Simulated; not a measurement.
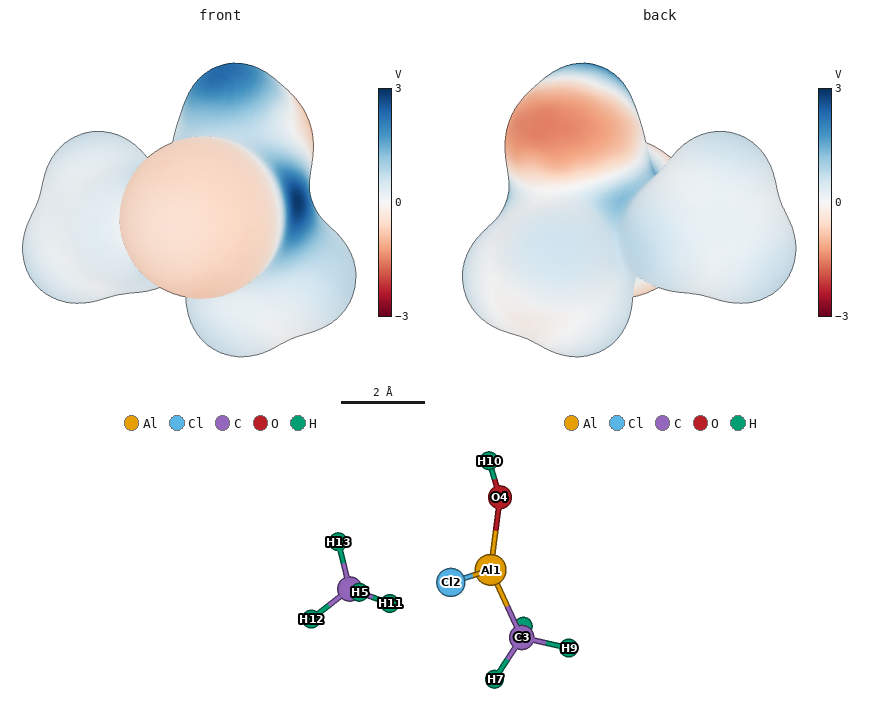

Figure 1: CH₄AlClO···CH₄. The electrostatic potential painted on the density surface at 0.002 e/bohr³, seen from the front and from behind; the colour scale runs from red (negative) to blue (positive). The bare structure is drawn below in the same view.

Computed with RKS B3LYP/def2-SVP.

The calculation's input:

```
crystal:
  periodic: [false, false, false]
  atoms:
    - { symbol: Al, position_ang: [0.019395, -1.206682, -0.282022] }
    - { symbol: Cl, position_ang: [1.20342, -0.95537, -2.118257] }
    - { symbol: C, position_ang: [0.836037, -1.219615, 1.47062] }
    - { symbol: O, position_ang: [-1.644004, -1.52703, -0.428384] }
    - { symbol: H, position_ang: [0.315218, 1.357116, -1.21499] }
    - { symbol: C, position_ang: [-0.251732, 2.03728, -0.583669] }
    - { symbol: H, position_ang: [1.770216, -0.637249, 1.50532] }
    - { symbol: H, position_ang: [0.144915, -0.822657, 2.231624] }
    - { symbol: H, position_ang: [1.080147, -2.255324, 1.763411] }
    - { symbol: H, position_ang: [-2.144102, -1.597993, -1.248173] }
    - { symbol: H, position_ang: [-0.410884, 1.605815, 0.417957] }
    - { symbol: H, position_ang: [0.309042, 2.976477, -0.468904] }
    - { symbol: H, position_ang: [-1.227768, 2.245133, -1.044334] }
basis:
  gaussian: { orbitals: def2-SVP }
hamiltonian:
  xc: b3lyp
relax:
  f_tol: 0.03
  max_steps: 50
output:
  orbitals: {}
```

Run with:

```sh
dft run input.yaml --threads 2 --pin off --max-ram 3072MiB --backend cpu --events-out ev --progress --plain --runs-dir out
```

The fields are those of the run's last geometry, not of the input's.

Which sites attract a positive test charge, and which a negative one?

A positive charge is drawn to the negative regions and a negative charge to the positive ones. The most negative region (about −1.5 V, or −35 kcal/mol for a unit charge) lies over O4, the most positive (about +2.6 V, or +60 kcal/mol for a unit charge) over Al1. O4 is a likely acceptor of a hydrogen bond.

The B3LYP/def2-SVP relaxation behind this (13 atoms in its input) needed 16 s of wall time on 2 threads of Intel Xeon 6975P-C (Granite Rapids), with a peak memory of 0.3 GiB. The host was shared with other jobs. The program was a development build.
